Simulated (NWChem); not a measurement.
# H2Zn (SMILES [ZnH2]): MPWB1K/6-31G(d) (Cartesian functions, SMD dmso)

What is the vertical singlet–triplet gap of H2Zn at MPWB1K/6-31G* (Cartesian functions, SMD dmso)? 

The results are computed with NWChem 7.3.0.

## 1. The molecule

The species is H2Zn (3 atoms), typed as a singlet with charge 0. SMILES: `[ZnH2]`. The coordinates come from a PBE0-D4/def2-TZVP relaxation.

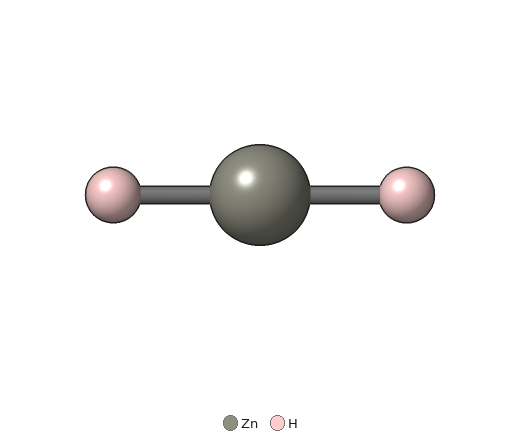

Viewed from a chosen angle; zinc grey, hydrogen pink.

## 2. The energy at MPWB1K/6-31G(d) (Cartesian functions, SMD dmso)

h2zn.nw reads:

```
START h2zn
memory total 2200 mb

GEOMETRY noautosym nocenter noautoz
 Zn    -0.003700    -0.021600    -0.004400
 H      0.590600     1.324200     0.465500
 H     -0.597900    -1.367400    -0.474400
END

BASIS
 * library 6-31G*
END

COSMO
 do_cosmo_smd true
 solvent dmso
END

DFT
 xc mpwb1k
 grid fine
 convergence energy 1e-05
 iterations 100
END

TASK dft energy
```

Launch:

```console
$ nwchem h2zn.nw > h2zn.out
```

Output:

```text
Northwest Computational Chemistry Package (NWChem) 7.3.0
             --------------------------------------------------------

           Job information
           ---------------

    nwchem branch   = 7.3.0
    use scalapack   = T
    input           = h2zn.nw
    prefix          = h2zn.
    data base       = ./h2zn.db
    status          = startup
    nproc           =        1

           Memory information
           ------------------

    heap     =     72089600 doubles =      550.0 Mbytes
    stack    =     72089597 doubles =      550.0 Mbytes
    global   =    144179200 doubles =     1100.0 Mbytes (distinct from heap & stack)
    total    =    288358397 doubles =     2200.0 Mbytes
    verify   = yes
    hardfail = no

           Directory information
           ---------------------

  0 permanent = .
  0 scratch   = .

[... 165 lines left out ...]
          Convergence on density requested:  1.00D-05
[... 22 lines left out ...]
          Convergence Information
[... 29 lines left out ...]
 Total energy =   -1778.571555
[... 16 lines left out ...]
   convergence    iter        energy       DeltaE   RMS-Dens  Diis-err    time
[... 23 lines left out ...]
      One electron energy =    -2525.255006627929
[... 2 lines left out ...]
 Nuclear repulsion energy =       20.729911231991
[... 19 lines left out ...]
                       DFT Final Molecular Orbital Analysis
[... 355 lines left out ...]
 center of mass
 --------------
 x =  -0.00698910 y =  -0.04081808 z =  -0.00831768

 moments of inertia (a.u.)
 ------------------
          14.626588648235          -5.756553016872          -2.010173923912
          -5.756553016872           4.131560788439          -4.552447774975
          -2.010173923912          -4.552447774975          15.578742607536

     Multipole analysis of the density
     ---------------------------------

     L   x y z        total         alpha         beta         nuclear
     -   - - -        -----         -----         ----         -------
     0   0 0 0     -0.000000    -16.000000    -16.000000     32.000000

     1   1 0 0     -0.000090      0.111732      0.111732     -0.223555
[... 8 lines of this table left out ...]
     2   0 0 2    -11.324703     -6.452139     -6.452139      1.579576

 Task  times  cpu:        9.2s     wall:        9.2s
 Total times  cpu:        9.2s     wall:        9.2s
```

Run time: 9.9 s. Hardware: 1 thread of Intel Xeon Platinum 8375C at 2.90GHz (Ice Lake), shared host; peak memory 0.11 GiB.

## 3. The triplet at the same level

h2zn.nw reads:

```
start h2zn
memory total 2200 mb
geometry units angstrom noautosym nocenter noautoz
Zn   -0.003700   -0.021600   -0.004400
H     0.590600    1.324200    0.465500
H    -0.597900   -1.367400   -0.474400
end
basis
Zn library 6-31G*
H library 6-31G*
end
cosmo
do_cosmo_smd true
solvent dmso
end
dft
xc mpwb1k
mult 3
grid fine
convergence energy 1e-05
iterations 150
end
task dft energy
```

Launch:

```console
$ nwchem h2zn.nw > h2zn.out
```

Output:

```text
Northwest Computational Chemistry Package (NWChem) 7.3.0
             --------------------------------------------------------

           Job information
           ---------------

    nwchem branch   = 7.3.0
    use scalapack   = T
    input           = h2zn.nw
    prefix          = h2zn.
    data base       = ./h2zn.db
    status          = startup
    nproc           =        1

           Memory information
           ------------------

    heap     =     72089600 doubles =      550.0 Mbytes
    stack    =     72089597 doubles =      550.0 Mbytes
    global   =    144179200 doubles =     1100.0 Mbytes (distinct from heap & stack)
    total    =    288358397 doubles =     2200.0 Mbytes
    verify   = yes
    hardfail = no

           Directory information
           ---------------------

  0 permanent = .
  0 scratch   = .

[... 25 lines left out ...]
            Nuclear Dipole moment (a.u.)
[... 134 lines left out ...]
          Convergence on gradient requested:  5.00D-04
[... 23 lines left out ...]
          Convergence aids based upon iterative change in
[... 28 lines left out ...]
 1-e energy   =   -2526.745521
[... 33 lines left out ...]
   convergence    iter        energy       DeltaE   RMS-Dens  Diis-err    time
[... 10 lines left out ...]
           Coulomb energy =      795.361604214526
[... 3 lines left out ...]
             COSMO energy =        0.078609334153
[... 370 lines left out ...]
                     DFT Final Beta Molecular Orbital Analysis
[... 371 lines left out ...]
   alpha     41     42     43
    beta     40     42     43
 overlap   0.998  1.000  1.000

     --------------------------
     Expectation value of S2:
     --------------------------
      <S2> =      2.0198 (Exact =     2.0000)

 center of mass
 --------------
 x =  -0.00698910 y =  -0.04081808 z =  -0.00831768

 moments of inertia (a.u.)
 ------------------
          14.626588648235          -5.756553016872          -2.010173923912
          -5.756553016872           4.131560788439          -4.552447774975
          -2.010173923912          -4.552447774975          15.578742607536

     Multipole analysis of the density
     ---------------------------------

     L   x y z        total         alpha         beta         nuclear
     -   - - -        -----         -----         ----         -------
     0   0 0 0     -0.000000    -17.000000    -15.000000     32.000000

     1   1 0 0      0.000796      0.119565      0.104786     -0.223555
[... 8 lines of this table left out ...]
     2   0 0 2    -16.101414    -13.099390     -4.581600      1.579576

 Task  times  cpu:       14.0s     wall:       14.0s
 Total times  cpu:       14.1s     wall:       14.1s
```

Run time: 15 s. Hardware: 1 thread of Intel Xeon Platinum 8375C at 2.90GHz (Ice Lake), shared host; peak memory 0.11 GiB.

## 4. Results

Level: MPWB1K/6-31G* (Cartesian functions, SMD dmso).

```
                                        quantity           value
                           singlet: total energy  -1780.46492 Eh
                          singlet: dipole moment          0.00 D
                            singlet: HOMO energy        -9.01 eV
                            singlet: LUMO energy         0.16 eV
                          singlet: HOMO–LUMO gap         9.17 eV
             singlet: solvent term in the energy    -12.1 kJ/mol
                           triplet: total energy  -1780.24816 Eh
                          triplet: dipole moment          0.00 D
     triplet: HOMO energy (highest over α and β)        -3.58 eV
             triplet: solvent term in the energy     -8.3 kJ/mol
                                   triplet: ⟨S²⟩           2.020
vertical energy of the triplet above the singlet        5.898 eV
```

In words: At this shape the triplet lies 5.90 eV (136 kcal/mol) above the singlet.
